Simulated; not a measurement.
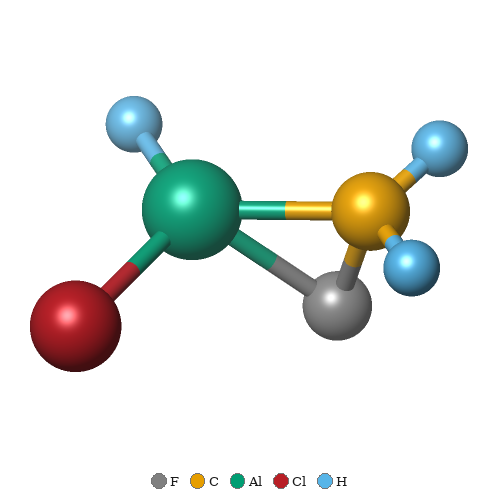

(Drawn from a calculation with the program.)

Rendered structure (ball-and-stick style). Every bond is drawn as one stick, whatever its order.

> Which formula does it have?

CH3AlClF, 7 atoms: 1 carbon, 3 hydrogen, 1 aluminium, 1 chlorine and 1 fluorine.

> Give the symmetry (Schoenflies symbol).

C1.

The PBE0-D4/def2-TZVP relaxation behind this (7 atoms in its input) took 32 s of wall time on 2 threads of Arm Neoverse V2. The host was shared with other jobs. The program was a development build.
